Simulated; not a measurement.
Run report: Si$_{2}$N$_{2}$H$_{10}$O, molecular dynamics (part 1 of 3)

System: Si$_{2}$N$_{2}$H$_{10}$O.
Method: RKS B3LYP-D4/def2-SVP.

It belongs to a series of runs on one base structure; here: dynamics from the highest image of the converged band. Figures and captions count atoms from 1; the log counts them from 0 in places.

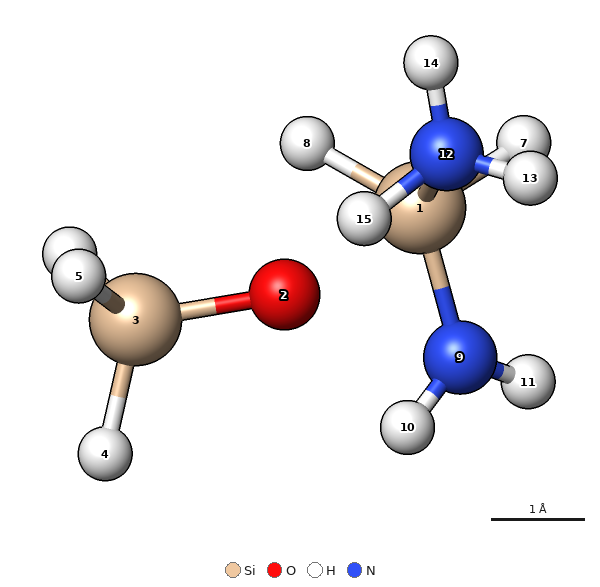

Fig. 1: The structure as given in the input (ball-and-stick view, seen at a tilt; atoms are numbered from 1 in the order of the input). Bond lengths as drawn: H–N 1.01 to 1.17 Å, H–Si 1.48 to 1.51 Å, N–Si 1.71 to 1.88 Å and O–Si 1.64 Å.

**Key numbers**

- outcome: finished
- mean temperature over the second half: 438 K
- trajectory: 200 steps, 100 fs
- ensemble: nve
- temperature in the input: 300.0 K
- time step: 0.5 fs
- potential energy (last step): −20940.0098 eV
- mean-field energy (last step): −20939.5850 eV
- largest force (length of the vector) (last step): 2.564 eV/Å
- hardware: 4 threads of Arm Neoverse V2, 24 GiB of memory available, shared host
- wall time: 5.2 min (CPU time 20 min)
- peak memory: 0.32 GiB

**Notes**

So short a trajectory is not equilibrated.

**Input**
```yaml
crystal:
  periodic: [false, false, false]
  atoms:
    - { symbol: Si, position_ang: [0.147728, -0.525879, -0.133807] }
    - { symbol: O, position_ang: [-0.746515, -1.178304, 1.8502] }
    - { symbol: Si, position_ang: [-1.610184, -0.461123, 3.045832] }
    - { symbol: H, position_ang: [-3.028344, -0.948015, 3.086266] }
    - { symbol: H, position_ang: [-1.016673, -0.730167, 4.398858] }
    - { symbol: H, position_ang: [-1.666158, 1.031434, 2.884752] }
    - { symbol: H, position_ang: [0.957475, -0.309181, -1.388452] }
    - { symbol: H, position_ang: [0.091852, 0.814931, 0.498169] }
    - { symbol: "N", position_ang: [-1.149917, -1.442649, -0.755779] }
    - { symbol: H, position_ang: [-1.906737, -1.753995, -0.159365] }
    - { symbol: H, position_ang: [-1.299271, -1.555322, -1.751126] }
    - { symbol: "N", position_ang: [1.360035, -1.554155, 0.87772] }
    - { symbol: H, position_ang: [1.630305, -2.438563, 0.444561] }
    - { symbol: H, position_ang: [2.197014, -1.065285, 1.199626] }
    - { symbol: H, position_ang: [0.503095, -1.616127, 1.672548] }
basis:
  gaussian: { orbitals: def2-SVP }
hamiltonian:
  xc: b3lyp
  dispersion: d4
md:
  timestep: 0.5
  n_steps: 200
  ensemble: nve
  temperature: 300.0
  initial_velocities: maxwell_boltzmann
  seed: 2724
```

Command:
```bash
dft run input.yaml --threads 4 --pin off --max-ram 5120MiB --backend cpu --events-out ev --progress --plain --runs-dir out
```

**Log**
```
Engine: dft, aarch64-unknown-linux-gnu
Functional definition: B3LYP
  parameter a0 = 0.2
  parameter ax = 0.72
  parameter ac = 0.81
  exchange = (1 - a0 - ax)*slater_x + ax*b88_x + a0*exact_x
  correlation = (1 - ac)*vwn_rpa_c + ac*lyp_c
1354 factors; integrals over basis functions are off by at most 4.6e-4 eV
mean field evaluation 1: about -20926.3449 eV, gradient 8.3e1 eV
mean field evaluation 2: about -20897.1929 eV, gradient 1.4e2 eV
mean field evaluation 4: about -20939.0630 eV, gradient 1.0e1 eV
mean field evaluation 8: about -20939.2756 eV, gradient 4.5e-1 eV
mean field evaluation 16: about -20939.2760 eV, gradient 4.4e-5 eV
mean field -20939.27597355 eV, -769.5041988769 hartree, gradient 4.4e-5 eV, S^2 0.000000; 0 other end points of the search recorded, 0 dependent functions left out
the calculation of the forces begins
reference -20939.27630031 eV, -769.5042108851 hartree; 30, 30 occupied and 98, 98 virtual orbitals, 1354 factors
md step     0: t =     0.00 fs  T =   300.0 K  F+E_penalty+E_count = -20939.80813690 eV  E_kin = 0.504114 eV  conserved = -20939.30402291 eV  (26 SCF iters)
these checks for a lower state are left out or cut short: starts, cluster_reference, orbital_swaps, neighbouring_geometries, increment
1354 factors; integrals over basis functions are off by at most 4.6e-4 eV
mean field -20939.26597661 eV, -769.5038314961 hartree, gradient 6.2e-5 eV, S^2 0.000000; 0 other end points of the search recorded, 0 dependent functions left out
the calculation of the forces begins
reference -20939.26630269 eV, -769.5038434793 hartree; 30, 30 occupied and 98, 98 virtual orbitals, 1354 factors
md step     1: t =     0.50 fs  T =   293.9 K  F+E_penalty+E_count = -20939.79773660 eV  E_kin = 0.493856 eV  conserved = -20939.30388025 eV  (25 SCF iters, 3 dispersion substeps)
[... from here on the SCF iterations and repeated set-up lines of each step are left out, up to the last step ...]
md step     2: t =     1.00 fs  T =   277.2 K  F+E_penalty+E_count = -20939.76923659 eV  E_kin = 0.465842 eV  conserved = -20939.30339409 eV  (25 SCF iters, 3 dispersion substeps)
md step     3: t =     1.50 fs  T =   254.5 K  F+E_penalty+E_count = -20939.73037119 eV  E_kin = 0.427629 eV  conserved = -20939.30274216 eV  (25 SCF iters, 3 dispersion substeps)
md step     4: t =     2.00 fs  T =   231.6 K  F+E_penalty+E_count = -20939.69134875 eV  E_kin = 0.389150 eV  conserved = -20939.30219894 eV  (25 SCF iters, 3 dispersion substeps)
md step     5: t =     2.50 fs  T =   213.4 K  F+E_penalty+E_count = -20939.66063751 eV  E_kin = 0.358650 eV  conserved = -20939.30198773 eV  (25 SCF iters, 3 dispersion substeps)
md step     6: t =     3.00 fs  T =   202.0 K  F+E_penalty+E_count = -20939.64157956 eV  E_kin = 0.339436 eV  conserved = -20939.30214405 eV  (25 SCF iters, 3 dispersion substeps)
md step     7: t =     3.50 fs  T =   196.0 K  F+E_penalty+E_count = -20939.63182724 eV  E_kin = 0.329317 eV  conserved = -20939.30251026 eV  (25 SCF iters, 3 dispersion substeps)
md step     8: t =     4.00 fs  T =   192.1 K  F+E_penalty+E_count = -20939.62567782 eV  E_kin = 0.322815 eV  conserved = -20939.30286303 eV  (25 SCF iters, 3 dispersion substeps)
md step     9: t =     4.50 fs  T =   187.1 K  F+E_penalty+E_count = -20939.61749892 eV  E_kin = 0.314457 eV  conserved = -20939.30304162 eV  (26 SCF iters, 3 dispersion substeps)
md step    10: t =     5.00 fs  T =   179.3 K  F+E_penalty+E_count = -20939.60428437 eV  E_kin = 0.301286 eV  conserved = -20939.30299837 eV  (25 SCF iters, 3 dispersion substeps)
md step    11: t =     5.50 fs  T =   168.8 K  F+E_penalty+E_count = -20939.58650532 eV  E_kin = 0.283728 eV  conserved = -20939.30277736 eV  (25 SCF iters, 3 dispersion substeps)
md step    12: t =     6.00 fs  T =   157.7 K  F+E_penalty+E_count = -20939.56748599 eV  E_kin = 0.265009 eV  conserved = -20939.30247676 eV  (25 SCF iters, 3 dispersion substeps)
md step    13: t =     6.50 fs  T =   148.6 K  F+E_penalty+E_count = -20939.55186595 eV  E_kin = 0.249649 eV  conserved = -20939.30221705 eV  (25 SCF iters, 3 dispersion substeps)
md step    14: t =     7.00 fs  T =   143.8 K  F+E_penalty+E_count = -20939.54367953 eV  E_kin = 0.241570 eV  conserved = -20939.30210955 eV  (25 SCF iters, 3 dispersion substeps)
md step    15: t =     7.50 fs  T =   144.2 K  F+E_penalty+E_count = -20939.54460789 eV  E_kin = 0.242391 eV  conserved = -20939.30221704 eV  (25 SCF iters, 3 dispersion substeps)
md step    16: t =     8.00 fs  T =   149.1 K  F+E_penalty+E_count = -20939.55303054 eV  E_kin = 0.250511 eV  conserved = -20939.30251987 eV  (25 SCF iters, 3 dispersion substeps)
md step    17: t =     8.50 fs  T =   155.6 K  F+E_penalty+E_count = -20939.56435122 eV  E_kin = 0.261432 eV  conserved = -20939.30291968 eV  (25 SCF iters, 3 dispersion substeps)
md step    18: t =     9.00 fs  T =   160.3 K  F+E_penalty+E_count = -20939.57258031 eV  E_kin = 0.269311 eV  conserved = -20939.30326896 eV  (25 SCF iters, 3 dispersion substeps)
md step    19: t =     9.50 fs  T =   160.2 K  F+E_penalty+E_count = -20939.57268027 eV  E_kin = 0.269262 eV  conserved = -20939.30341788 eV  (25 SCF iters, 3 dispersion substeps)
md step    20: t =    10.00 fs  T =   154.5 K  F+E_penalty+E_count = -20939.56288899 eV  E_kin = 0.259616 eV  conserved = -20939.30327340 eV  (27 SCF iters, 3 dispersion substeps)
md step    21: t =    10.50 fs  T =   144.8 K  F+E_penalty+E_count = -20939.54611112 eV  E_kin = 0.243261 eV  conserved = -20939.30284998 eV  (25 SCF iters, 3 dispersion substeps)
md step    22: t =    11.00 fs  T =   135.2 K  F+E_penalty+E_count = -20939.52956351 eV  E_kin = 0.227267 eV  conserved = -20939.30229697 eV  (25 SCF iters, 3 dispersion substeps)
md step    23: t =    11.50 fs  T =   131.2 K  F+E_penalty+E_count = -20939.52236056 eV  E_kin = 0.220513 eV  conserved = -20939.30184726 eV  (25 SCF iters, 3 dispersion substeps)
md step    24: t =    12.00 fs  T =   137.0 K  F+E_penalty+E_count = -20939.53187060 eV  E_kin = 0.230173 eV  conserved = -20939.30169741 eV  (25 SCF iters, 3 dispersion substeps)
md step    25: t =    12.50 fs  T =   154.0 K  F+E_penalty+E_count = -20939.56066899 eV  E_kin = 0.258768 eV  conserved = -20939.30190141 eV  (25 SCF iters, 3 dispersion substeps)
md step    26: t =    13.00 fs  T =   180.5 K  F+E_penalty+E_count = -20939.60565735 eV  E_kin = 0.303288 eV  conserved = -20939.30236931 eV  (24 SCF iters, 3 dispersion substeps)
md step    27: t =    13.50 fs  T =   212.2 K  F+E_penalty+E_count = -20939.65943919 eV  E_kin = 0.356501 eV  conserved = -20939.30293826 eV  (25 SCF iters, 3 dispersion substeps)
md step    28: t =    14.00 fs  T =   243.7 K  F+E_penalty+E_count = -20939.71290263 eV  E_kin = 0.409462 eV  conserved = -20939.30344079 eV  (25 SCF iters, 3 dispersion substeps)
md step    29: t =    14.50 fs  T =   270.3 K  F+E_penalty+E_count = -20939.75793230 eV  E_kin = 0.454191 eV  conserved = -20939.30374175 eV  (24 SCF iters, 3 dispersion substeps)
md step    30: t =    15.00 fs  T =   289.1 K  F+E_penalty+E_count = -20939.78956670 eV  E_kin = 0.485793 eV  conserved = -20939.30377338 eV  (25 SCF iters, 3 dispersion substeps)
md step    31: t =    15.50 fs  T =   299.6 K  F+E_penalty+E_count = -20939.80704057 eV  E_kin = 0.503475 eV  conserved = -20939.30356527 eV  (26 SCF iters, 3 dispersion substeps)
md step    32: t =    16.00 fs  T =   303.6 K  F+E_penalty+E_count = -20939.81333593 eV  E_kin = 0.510106 eV  conserved = -20939.30322978 eV  (26 SCF iters, 3 dispersion substeps)
md step    33: t =    16.50 fs  T =   303.8 K  F+E_penalty+E_count = -20939.81346379 eV  E_kin = 0.510555 eV  conserved = -20939.30290908 eV  (26 SCF iters, 3 dispersion substeps)
md step    34: t =    17.00 fs  T =   303.3 K  F+E_penalty+E_count = -20939.81228852 eV  E_kin = 0.509579 eV  conserved = -20939.30270974 eV  (25 SCF iters, 3 dispersion substeps)
md step    35: t =    17.50 fs  T =   303.6 K  F+E_penalty+E_count = -20939.81286711 eV  E_kin = 0.510199 eV  conserved = -20939.30266787 eV  (26 SCF iters, 3 dispersion substeps)
md step    36: t =    18.00 fs  T =   305.4 K  F+E_penalty+E_count = -20939.81588618 eV  E_kin = 0.513140 eV  conserved = -20939.30274582 eV  (26 SCF iters, 3 dispersion substeps)
md step    37: t =    18.50 fs  T =   307.9 K  F+E_penalty+E_count = -20939.82024082 eV  E_kin = 0.517383 eV  conserved = -20939.30285753 eV  (26 SCF iters, 3 dispersion substeps)
md step    38: t =    19.00 fs  T =   310.3 K  F+E_penalty+E_count = -20939.82437297 eV  E_kin = 0.521468 eV  conserved = -20939.30290528 eV  (26 SCF iters, 3 dispersion substeps)
md step    39: t =    19.50 fs  T =   312.4 K  F+E_penalty+E_count = -20939.82777037 eV  E_kin = 0.524943 eV  conserved = -20939.30282753 eV  (25 SCF iters, 3 dispersion substeps)
md step    40: t =    20.00 fs  T =   314.9 K  F+E_penalty+E_count = -20939.83186497 eV  E_kin = 0.529215 eV  conserved = -20939.30265028 eV  (25 SCF iters, 3 dispersion substeps)
md step    41: t =    20.50 fs  T =   319.6 K  F+E_penalty+E_count = -20939.83955698 eV  E_kin = 0.537047 eV  conserved = -20939.30251045 eV  (25 SCF iters, 3 dispersion substeps)
md step    42: t =    21.00 fs  T =   327.6 K  F+E_penalty+E_count = -20939.85310902 eV  E_kin = 0.550515 eV  conserved = -20939.30259375 eV  (26 SCF iters, 3 dispersion substeps)
md step    43: t =    21.50 fs  T =   338.3 K  F+E_penalty+E_count = -20939.87140948 eV  E_kin = 0.568421 eV  conserved = -20939.30298811 eV  (25 SCF iters, 3 dispersion substeps)
md step    44: t =    22.00 fs  T =   348.3 K  F+E_penalty+E_count = -20939.88876926 eV  E_kin = 0.585211 eV  conserved = -20939.30355865 eV  (25 SCF iters, 3 dispersion substeps)
md step    45: t =    22.50 fs  T =   352.9 K  F+E_penalty+E_count = -20939.89702599 eV  E_kin = 0.593049 eV  conserved = -20939.30397653 eV  (25 SCF iters, 3 dispersion substeps)
md step    46: t =    23.00 fs  T =   349.0 K  F+E_penalty+E_count = -20939.89040435 eV  E_kin = 0.586466 eV  conserved = -20939.30393798 eV  (24 SCF iters, 3 dispersion substeps)
md step    47: t =    23.50 fs  T =   337.1 K  F+E_penalty+E_count = -20939.86989423 eV  E_kin = 0.566469 eV  conserved = -20939.30342520 eV  (25 SCF iters, 3 dispersion substeps)
md step    48: t =    24.00 fs  T =   321.7 K  F+E_penalty+E_count = -20939.84340522 eV  E_kin = 0.540641 eV  conserved = -20939.30276396 eV  (24 SCF iters, 3 dispersion substeps)
md step    49: t =    24.50 fs  T =   308.6 K  F+E_penalty+E_count = -20939.82095612 eV  E_kin = 0.518591 eV  conserved = -20939.30236505 eV  (24 SCF iters, 3 dispersion substeps)
md step    50: t =    25.00 fs  T =   301.3 K  F+E_penalty+E_count = -20939.80868855 eV  E_kin = 0.506319 eV  conserved = -20939.30236917 eV  (26 SCF iters, 3 dispersion substeps)
md step    51: t =    25.50 fs  T =   300.0 K  F+E_penalty+E_count = -20939.80669130 eV  E_kin = 0.504097 eV  conserved = -20939.30259465 eV  (25 SCF iters, 3 dispersion substeps)
md step    52: t =    26.00 fs  T =   302.7 K  F+E_penalty+E_count = -20939.81144663 eV  E_kin = 0.508644 eV  conserved = -20939.30280225 eV  (26 SCF iters, 3 dispersion substeps)
md step    53: t =    26.50 fs  T =   307.3 K  F+E_penalty+E_count = -20939.81933164 eV  E_kin = 0.516423 eV  conserved = -20939.30290899 eV  (26 SCF iters, 3 dispersion substeps)
md step    54: t =    27.00 fs  T =   312.5 K  F+E_penalty+E_count = -20939.82806653 eV  E_kin = 0.525100 eV  conserved = -20939.30296682 eV  (25 SCF iters, 3 dispersion substeps)
md step    55: t =    27.50 fs  T =   317.3 K  F+E_penalty+E_count = -20939.83619747 eV  E_kin = 0.533159 eV  conserved = -20939.30303816 eV  (26 SCF iters, 3 dispersion substeps)
md step    56: t =    28.00 fs  T =   320.9 K  F+E_penalty+E_count = -20939.84234218 eV  E_kin = 0.539231 eV  conserved = -20939.30311142 eV  (25 SCF iters, 3 dispersion substeps)
md step    57: t =    28.50 fs  T =   322.7 K  F+E_penalty+E_count = -20939.84538582 eV  E_kin = 0.542273 eV  conserved = -20939.30311301 eV  (25 SCF iters, 3 dispersion substeps)
md step    58: t =    29.00 fs  T =   322.9 K  F+E_penalty+E_count = -20939.84553809 eV  E_kin = 0.542570 eV  conserved = -20939.30296831 eV  (25 SCF iters, 3 dispersion substeps)
md step    59: t =    29.50 fs  T =   322.9 K  F+E_penalty+E_count = -20939.84532975 eV  E_kin = 0.542647 eV  conserved = -20939.30268262 eV  (26 SCF iters, 3 dispersion substeps)
md step    60: t =    30.00 fs  T =   325.5 K  F+E_penalty+E_count = -20939.84937748 eV  E_kin = 0.546991 eV  conserved = -20939.30238607 eV  (26 SCF iters, 3 dispersion substeps)
md step    61: t =    30.50 fs  T =   333.3 K  F+E_penalty+E_count = -20939.86230788 eV  E_kin = 0.560017 eV  conserved = -20939.30229039 eV  (26 SCF iters, 3 dispersion substeps)
md step    62: t =    31.00 fs  T =   346.9 K  F+E_penalty+E_count = -20939.88555672 eV  E_kin = 0.583002 eV  conserved = -20939.30255440 eV  (26 SCF iters, 3 dispersion substeps)
md step    63: t =    31.50 fs  T =   364.2 K  F+E_penalty+E_count = -20939.91506499 eV  E_kin = 0.611917 eV  conserved = -20939.30314800 eV  (26 SCF iters, 3 dispersion substeps)
md step    64: t =    32.00 fs  T =   379.7 K  F+E_penalty+E_count = -20939.94188354 eV  E_kin = 0.638068 eV  conserved = -20939.30381591 eV  (25 SCF iters, 3 dispersion substeps)
md step    65: t =    32.50 fs  T =   388.0 K  F+E_penalty+E_count = -20939.95611447 eV  E_kin = 0.651924 eV  conserved = -20939.30419083 eV  (25 SCF iters, 3 dispersion substeps)
md step    66: t =    33.00 fs  T =   385.9 K  F+E_penalty+E_count = -20939.95250609 eV  E_kin = 0.648524 eV  conserved = -20939.30398192 eV  (25 SCF iters, 3 dispersion substeps)
md step    67: t =    33.50 fs  T =   375.8 K  F+E_penalty+E_count = -20939.93473191 eV  E_kin = 0.631548 eV  conserved = -20939.30318411 eV  (24 SCF iters, 3 dispersion substeps)
md step    68: t =    34.00 fs  T =   364.8 K  F+E_penalty+E_count = -20939.91522786 eV  E_kin = 0.613047 eV  conserved = -20939.30218091 eV  (26 SCF iters, 3 dispersion substeps)
md step    69: t =    34.50 fs  T =   361.7 K  F+E_penalty+E_count = -20939.90929783 eV  E_kin = 0.607742 eV  conserved = -20939.30155562 eV  (25 SCF iters, 3 dispersion substeps)
md step    70: t =    35.00 fs  T =   371.8 K  F+E_penalty+E_count = -20939.92643632 eV  E_kin = 0.624776 eV  conserved = -20939.30166036 eV  (25 SCF iters, 3 dispersion substeps)
md step    71: t =    35.50 fs  T =   394.4 K  F+E_penalty+E_count = -20939.96508711 eV  E_kin = 0.662731 eV  conserved = -20939.30235576 eV  (25 SCF iters, 3 dispersion substeps)
md step    72: t =    36.00 fs  T =   423.3 K  F+E_penalty+E_count = -20940.01451871 eV  E_kin = 0.711307 eV  conserved = -20939.30321161 eV  (25 SCF iters, 3 dispersion substeps)
md step    73: t =    36.50 fs  T =   450.7 K  F+E_penalty+E_count = -20940.06113845 eV  E_kin = 0.757265 eV  conserved = -20939.30387394 eV  (25 SCF iters, 3 dispersion substeps)
md step    74: t =    37.00 fs  T =   470.0 K  F+E_penalty+E_count = -20940.09401964 eV  E_kin = 0.789808 eV  conserved = -20939.30421184 eV  (25 SCF iters, 3 dispersion substeps)
md step    75: t =    37.50 fs  T =   477.9 K  F+E_penalty+E_count = -20940.10729080 eV  E_kin = 0.803060 eV  conserved = -20939.30423112 eV  (25 SCF iters, 3 dispersion substeps)
md step    76: t =    38.00 fs  T =   473.9 K  F+E_penalty+E_count = -20940.10035125 eV  E_kin = 0.796389 eV  conserved = -20939.30396188 eV  (24 SCF iters, 3 dispersion substeps)
md step    77: t =    38.50 fs  T =   460.6 K  F+E_penalty+E_count = -20940.07744651 eV  E_kin = 0.774004 eV  conserved = -20939.30344285 eV  (25 SCF iters, 3 dispersion substeps)
md step    78: t =    39.00 fs  T =   442.9 K  F+E_penalty+E_count = -20940.04693395 eV  E_kin = 0.744168 eV  conserved = -20939.30276569 eV  (24 SCF iters, 3 dispersion substeps)
md step    79: t =    39.50 fs  T =   427.0 K  F+E_penalty+E_count = -20940.01961613 eV  E_kin = 0.717496 eV  conserved = -20939.30211990 eV  (25 SCF iters, 3 dispersion substeps)
md step    80: t =    40.00 fs  T =   418.9 K  F+E_penalty+E_count = -20940.00565039 eV  E_kin = 0.703900 eV  conserved = -20939.30175048 eV  (25 SCF iters, 3 dispersion substeps)
md step    81: t =    40.50 fs  T =   421.9 K  F+E_penalty+E_count = -20940.01077466 eV  E_kin = 0.708946 eV  conserved = -20939.30182855 eV  (25 SCF iters, 3 dispersion substeps)
md step    82: t =    41.00 fs  T =   435.3 K  F+E_penalty+E_count = -20940.03374074 eV  E_kin = 0.731399 eV  conserved = -20939.30234162 eV  (26 SCF iters, 3 dispersion substeps)
```
